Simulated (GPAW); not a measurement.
**Property calculation of SiHOF**

- system: SiHOF, SMILES O[Si]F
- method: RPBE/dz(dzp), RKS, dispersion D4, scalar-relativistic datasets (GPAW 26.7.0)

The geometry comes from this level: GFN2-xTB. Figures and captions count atoms from 1; the log counts them from 0 in places.

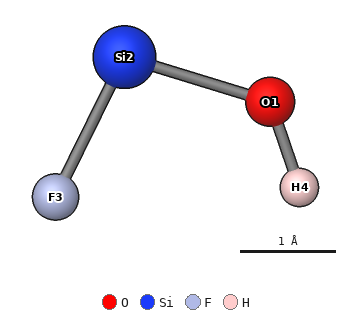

*The input geometry (ball-and-stick view, seen on its broad side; atoms are numbered from 1 in the order of the input).*

Bond lengths as drawn: F–Si 1.65 Å, H–O 0.96 Å and O–Si 1.61 Å.

### The input (sp.py)
```python
import numpy as np
from ase.calculators.mixing import SumCalculator
from ase.io import read
from ase.units import Debye
from dftd4.ase import DFTD4
from gpaw import GPAW
from gpaw.analyse.hirshfeld import HirshfeldPartitioning
from gpaw.utilities.adjust_cell import adjust_cell

atoms = read('gs.sdf')
adjust_cell(atoms, 5.0, h=0.2)

dft = GPAW(mode='lcao',
           basis='dz(dzp)',
           h=0.2,
           xc='RPBE',
           maxiter=100,
           legacy_gpaw=True,
           txt='-')
atoms.calc = SumCalculator([DFTD4(method='RPBE'), dft])

energy = atoms.get_potential_energy()
print(f'Energy                  {energy:.5f} eV')
forces = atoms.get_forces()
print('Forces (eV/Ang)')
for symbol, f in zip(atoms.symbols, forces):
    print(f'{symbol:2} {f[0]:9.4f} {f[1]:9.4f} {f[2]:9.4f}')
dipole = dft.get_dipole_moment(atoms) / Debye
print(f'Dipole = {np.linalg.norm(dipole):.3f} D')
homo, lumo = dft.get_homo_lumo()
print(f'HOMO = {homo:.3f} eV')
print(f'LUMO = {lumo:.3f} eV')
print(f'Gap = {lumo - homo:.3f} eV')
hirshfeld = HirshfeldPartitioning(dft)
charges = hirshfeld.get_charges()
volumes = hirshfeld.get_effective_volume_ratios()
for symbol, q, v in zip(atoms.symbols, charges, volumes):
    print(f'{symbol:2} charge {q:7.3f}  volume ratio {v:6.3f}')
```

### File gs.sdf
```

     RDKit          3D

  4  3  0  0  0  0  0  0  0  0999 V2000
   -0.5607    0.7358   -0.1787 O   0  0  0  0  0  0  0  0  0  0  0  0
    0.2701    0.0782    1.0294 Si  0  0  0  0  0  3  0  0  0  0  0  0
    0.9032   -1.2144    0.2263 F   0  0  0  0  0  0  0  0  0  0  0  0
   -0.6125    0.4003   -1.0770 H   0  0  0  0  0  0  0  0  0  0  0  0
  2  1  2  0
  3  2  1  0
  4  1  1  0
M  CHG  2   1   1   2  -1
M  END
$$$$
```

Run as:
```bash
python sp.py
```

### What the program printed
```
___ ___ ___ _ _ _
 |   |   |_  | | | |
 | | | | | . | | | |
 |__ |  _|___|_____|  26.7.0
 |___|_|

units:  Angstrom and eV
cores:  1
OpenMP: False

Versions:
  Python: 3.12.14
  ASE:    3.29.0
  Numpy:  2.5.5
  Scipy:  1.18.1
  Libxc:  7.0.0

        _gpaw.cpython-312-aarch64-linux-gnu.so

Input parameters:
  basis: dz(dzp)
  h: 0.2
  maxiter: 100
  mode: lcao
  xc: RPBE

System changes: positions, numbers, cell, pbc, initial_charges, initial_magmoms

Initialize ...

species:
  O:
    name:    Oxygen
    Z:       8.0
    valence: 6
    core:    2
    charge:  0.0  # [|e|]
    file:    O.RPBE.gz
    compensation charges:
      type: gauss
      rc: 0.21  # [Å]
      lmax: 2
    cutoffs:
      filter: 1.17  # [Å]
      core: 0.83  # [Å]
    projectors
    | kind |    occ | energy [eV] | rcut [Å] |
    |------|--------|-------------|----------|
    |   2s |  2.000 |     -24.041 |    0.688 |
    |   2p |  4.000 |      -8.984 |    0.598 |
    |    s |        |       3.170 |    0.688 |
    |    p |        |      18.228 |    0.598 |
    |    d |        |       0.000 |    0.619 |

    LCAO basis set for O:
      Name: dz(dzp)
      File: O.dzp.basis.gz
      Number of radial functions: 4
      Number of spherical harmonics: 8
        l=0, rc=4.3438 Bohr: 2s-sz confined orbital
        l=1, rc=5.3906 Bohr: 2p-sz confined orbital
        l=0, rc=2.2969 Bohr: 2s-dz split-valence wave
        l=1, rc=2.8906 Bohr: 2p-dz split-valence wave
      Number of RI-basis functions 0

  Si:
    name:    Silicon
    Z:       14.0
    valence: 4
    core:    10
    charge:  0.0  # [|e|]
    file:    Si.RPBE.gz
    compensation charges:
      type: gauss
      rc: 0.33  # [Å]
      lmax: 2
    cutoffs:
      filter: 1.86  # [Å]
      core: 2.06  # [Å]
    projectors
    | kind |    occ | energy [eV] | rcut [Å] |
    |------|--------|-------------|----------|
    |   3s |  2.000 |     -10.793 |    1.058 |
    |   3p |  2.000 |      -4.075 |    1.058 |
    |    s |        |      16.418 |    1.058 |
    |    p |        |      23.136 |    1.058 |
    |    d |        |       0.000 |    1.058 |

    LCAO basis set for Si:
      Name: dz(dzp)
      File: Si.dzp.basis.gz
      Number of radial functions: 4
      Number of spherical harmonics: 8
        l=0, rc=6.8594 Bohr: 3s-sz confined orbital
        l=1, rc=9.0625 Bohr: 3p-sz confined orbital
        l=0, rc=3.8906 Bohr: 3s-dz split-valence wave
        l=1, rc=5.2344 Bohr: 3p-dz split-valence wave
      Number of RI-basis functions 0

  F:
    name:    Fluorine
    Z:       9.0
    valence: 7
    core:    2
    charge:  0.0  # [|e|]
    file:    F.RPBE.gz
    compensation charges:
      type: gauss
      rc: 0.20  # [Å]
      lmax: 2
    cutoffs:
      filter: 1.14  # [Å]
      core: 0.74  # [Å]
    projectors
    | kind |    occ | energy [eV] | rcut [Å] |
    |------|--------|-------------|----------|
    |   2s |  2.000 |     -29.979 |    0.635 |
    |   2p |  5.000 |     -11.057 |    0.635 |
    |    s |        |      -2.768 |    0.635 |
    |    p |        |      16.154 |    0.635 |
    |    d |        |       0.000 |    0.635 |

    LCAO basis set for F:
      Name: dz(dzp)
      File: F.dzp.basis.gz
      Number of radial functions: 4
      Number of spherical harmonics: 8
        l=0, rc=3.8594 Bohr: 2s-sz confined orbital
        l=1, rc=4.8750 Bohr: 2p-sz confined orbital
        l=0, rc=2.0156 Bohr: 2s-dz split-valence wave
        l=1, rc=2.6094 Bohr: 2p-dz split-valence wave
      Number of RI-basis functions 0

  H:
    name:    Hydrogen
    Z:       1.0
    valence: 1
    core:    0
    charge:  0.0  # [|e|]
    file:    H.RPBE.gz
    compensation charges:
      type: gauss
      rc: 0.15  # [Å]
      lmax: 2
    cutoffs:
      filter: 0.85  # [Å]
      core: 0.53  # [Å]
    projectors
    | kind |    occ | energy [eV] | rcut [Å] |
    |------|--------|-------------|----------|
    |   1s |  1.000 |      -6.572 |    0.476 |
    |    s |        |      20.639 |    0.476 |
    |    p |        |       0.000 |    0.476 |

    LCAO basis set for H:
      Name: dz(dzp)
      File: H.dzp.basis.gz
      Number of radial functions: 2
      Number of spherical harmonics: 2
        l=0, rc=6.4219 Bohr: 1s-sz confined orbital
        l=0, rc=3.6094 Bohr: 1s-dz split-valence wave
      Number of RI-basis functions 0

Reference energy: -12661.784068  # eV

Spin-paired calculation

Convergence criteria:
 Maximum [total energy] change in last 3 cyles: 0.0005 eV / valence electron
 Maximum integral of absolute [dens]ity change: 0.0001 electrons / valence electron
 Maximum integral of absolute [eigenst]ate change: 4e-08 eV^2 / valence electron
 Maximum number of scf [iter]ations: 100
 (Square brackets indicate name in SCF output, whereas a 'c' in
 the SCF output indicates the quantity has converged.)

Symmetries present (total): 1

  ( 1  0  0)
  ( 0  1  0)
  ( 0  0  1)

1 k-point (Gamma)
1 k-point in the irreducible part of the Brillouin zone
       k-points in crystal coordinates                weights
   0:     0.00000000    0.00000000    0.00000000          1/1

Wave functions: LCAO
  Diagonalizer: Serial LAPACK
  Atomic Correction: dense with blas
  Data-type: float

Occupation numbers: # Zero width

Eigensolver
   LCAO using direct dense diagonalizer

Densities:
  Coarse grid: 60*60*64 grid
  Fine grid: 120*120*128 grid
  Total Charge: 0.000000

Density mixing:
  Method: separate
  Backend: msr1
  Linear mixing parameter: 0.05
  old densities: 10
  Width of damping distribution: 1.1
  Damping of long wavelength oscillations: 1  # (no daming)

Hamiltonian:
  XC and Coulomb potentials evaluated on a 120*120*128 grid
  Using the RPBE Exchange-Correlation functional
  Interpolation: tri-quintic (5. degree polynomial)
  Poisson solver: FastPoissonSolver using
    Stencil: 6*3+1=19 point O(h^6) finite-difference Laplacian
    FFT axes: []
    FST axes: [np.int64(0), np.int64(1), np.int64(2)]

XC parameters: RPBE with 2 nearest neighbor stencil

Memory estimate:
  Process memory now: 307.60 MiB
  Calculator: 114.42 MiB
    Density: 82.33 MiB
      Arrays: 44.51 MiB
      Localized functions: 4.35 MiB
      Mixer: 33.46 MiB
    Hamiltonian: 29.44 MiB
      Arrays: 29.12 MiB
      XC: 0.00 MiB
      Poisson: 0.00 MiB
      vbar: 0.32 MiB
    Wavefunctions: 2.65 MiB
      C [qnM]: 0.00 MiB
      S, T [2 x qmm]: 0.01 MiB
      P [aqMi]: 0.00 MiB
      BasisFunctions: 2.64 MiB
      Eigensolver: 0.00 MiB

Total number of cores used: 1

Number of atoms: 4
Number of atomic orbitals: 26
Number of bands in calculation: 13
Number of valence electrons: 18
Bands to converge: occupied

... initialized

Initializing position-dependent things.

Density initialized from atomic densities
        .----------------------------.
       /|                            |
      / |                            |
     /  |                            |
    /   |                            |
   /    |                            |
  /     |                            |
 *      |                            |
 |      |                            |
 |      |                            |
 |      |          Si                |
 |      |         O                  |
 |      |         H F                |
 |      |                            |
 |      |                            |
 |      |                            |
 |      .----------------------------.
 |     /                            /
 |    /                            /
 |   /                            /
 |  /                            /
 | /                            /
 |/                            /
 *----------------------------*

Atomic positions and initial magnetic moments

Positions:
   0 O      5.293950    6.975100    6.245100    ( 0.0000,  0.0000,  0.0000)
   1 Si     6.124750    6.317500    7.453200    ( 0.0000,  0.0000,  0.0000)
   2 F      6.757850    5.024900    6.650100    ( 0.0000,  0.0000,  0.0000)
   3 H      5.242150    6.639600    5.346800    ( 0.0000,  0.0000,  0.0000)

Unit cell:
           periodic     x           y           z      points  spacing
  1. axis:    no    12.000000    0.000000    0.000000    60     0.2000
  2. axis:    no     0.000000   12.000000    0.000000    60     0.2000
  3. axis:    no     0.000000    0.000000   12.800000    64     0.2000

  Lengths:  12.000000  12.000000  12.800000
  Angles:   90.000000  90.000000  90.000000

Effective grid spacing dv^(1/3) = 0.2000

iter:   1 00:00:01   -18.343338        c
iter:   2 00:00:02   -17.814856        c -0.85
iter:   3 00:00:02   -16.085110        c -0.89
iter:   4 00:00:03   -16.013336        c -1.37
iter:   5 00:00:03   -15.994585        c -1.65
iter:   6 00:00:04   -15.993209        c -2.42
iter:   7 00:00:04   -15.993027c       c -2.73
iter:   8 00:00:04   -15.993024c       c -3.70
iter:   9 00:00:05   -15.993024c       c -4.01c

Converged after 9 iterations.

Dipole moment: (-0.101490, 0.066890, -0.178185) |e|*Ang

Energy contributions relative to reference atoms: (reference = -12661.784068)

Kinetic:        +40.382630
Potential:      -36.582149
External:        +0.000000
XC:             -20.591409
Entropy (-ST):   +0.000000
Local:           +0.797905
SIC:             +0.000000
--------------------------
Free energy:    -15.993024
Extrapolated:   -15.993024

 Band  Eigenvalues  Occupancy
    0    -29.42797    2.00000
    1    -26.20751    2.00000
    2    -14.89463    2.00000
    3    -11.76388    2.00000
    4    -10.01457    2.00000
    5     -9.93558    2.00000
    6     -8.60470    2.00000
    7     -8.26764    2.00000
    8     -6.53247    2.00000
    9     -2.41082    0.00000
   10      0.27205    0.00000
   11      1.18802    0.00000
   12      3.11843    0.00000

Fermi level: -4.47164

Gap: 4.122 eV
Transition (v -> c):
  (s=0, k=0, n=8, [0.00, 0.00, 0.00]) -> (s=0, k=0, n=9, [0.00, 0.00, 0.00])
No difference between direct/indirect transitions
Energy                  -16.21261 eV

Forces in eV/Ang:
  0 O    -1.97759    2.19912   -1.64577
  1 Si    0.90551    1.02700    5.12137
  2 F     1.43035   -2.85330   -1.59335
  3 H    -0.37213   -0.37167   -1.94544

Forces (eV/Ang)
O    -1.9558    2.1738   -1.6317
Si    0.8999    1.0278    5.1053
F     1.4084   -2.8235   -1.5983
H    -0.3663   -0.3770   -1.9385
Dipole = 1.036 D
HOMO = -6.532 eV
LUMO = -2.411 eV
Gap = 4.122 eV
O  charge  -0.259  volume ratio  0.987
Si charge   0.339  volume ratio  0.839
F  charge  -0.243  volume ratio  1.049
H  charge   0.160  volume ratio  0.658
```

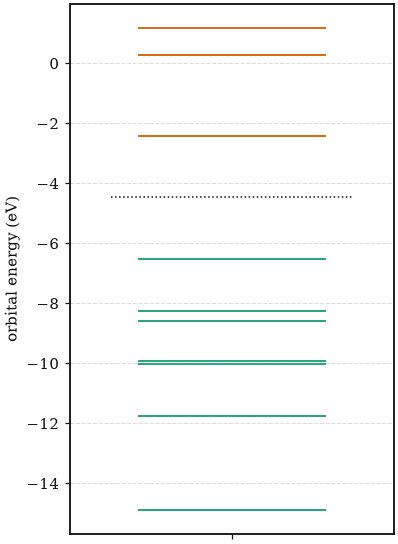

*Orbital energies near the frontier; the dotted line parts filled from empty levels, and levels within 0.02 eV of each other stand side by side.*

Highest filled −6.53 eV, lowest empty −2.41 eV, 4.12 eV apart.

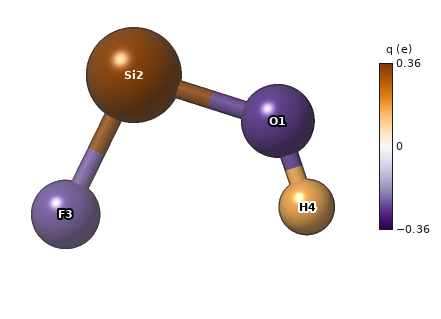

*Hirshfeld charges, as the colour of each atom (ball-and-stick view, seen on its broad side; atoms are numbered from 1 in the order of the input).*

By element: O −0.26, Si +0.34, F −0.24 and H +0.16 e.

### Key numbers

| quantity | value |
| --- | --- |
| outcome | converged |
| energy relative to the program's reference atoms | −16.2126 eV |
| dispersion energy | −0.008070 hartree |
| basis functions | 26 |
| largest force | 5.285 eV/Å |
| HOMO | −6.53 eV |
| LUMO | −2.41 eV |
| dipole moment | 1.04 D |
| hardware | 1 thread of Arm Neoverse V2, 24 GiB of memory available, shared host |
| wall time | 6.5 s |
| peak memory | 0.55 GiB |
